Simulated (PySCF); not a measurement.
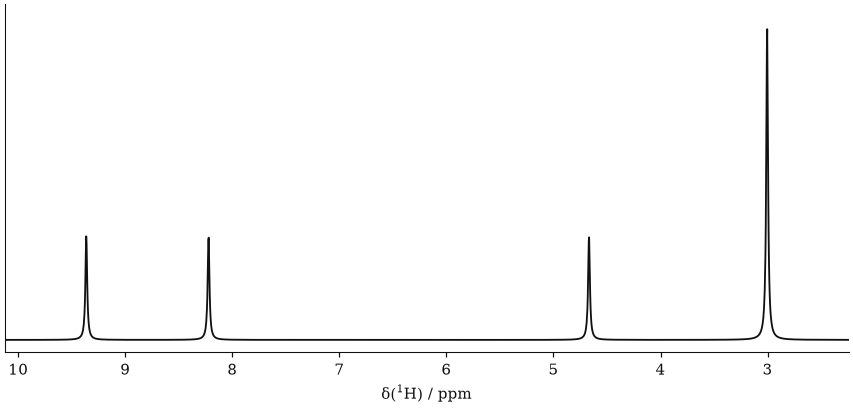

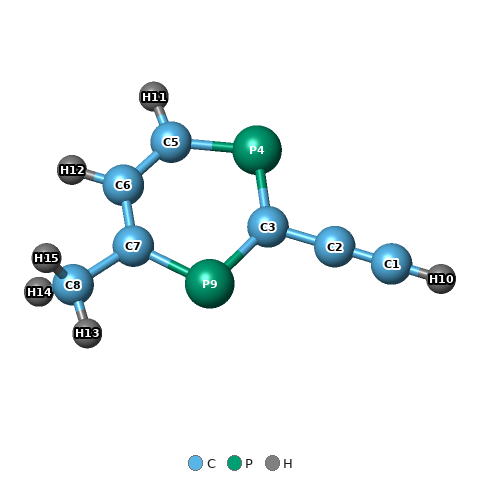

Spectrum and numbered structure of C₇H₆P₂, SMILES C#Cc1pccc(C)p1. GIAO shifts, PBE0/pcSseg-1 in PySCF 2.14.0, at a GFN2-xTB geometry (no frequency check), against TMS for ¹H computed at the same level. Gas phase, fully decoupled, line heights follow the number of nuclei, widths are arbitrary (no quadrupolar broadening); values of one conformer, averaged over methyl-type rotors and exact or near symmetry.

> Which atoms give which ¹H line?

```csv
δ (ppm),nuclei,atoms
9.36,1,H11
8.22,1,H12
4.67,1,H10
3.00,3,"H13, H14, H15"
```

Note: the tight-binding geometry is rougher than a DFT one and adds to the error.

Run time: the PBE0/pcSseg-1 NMR shielding run behind this (15 atoms in its input) took 94 s (wall time) on one thread of Intel Xeon at 2.5 GHz, with a peak memory of 0.87 GiB. The host was shared with other jobs, which can slow a run.
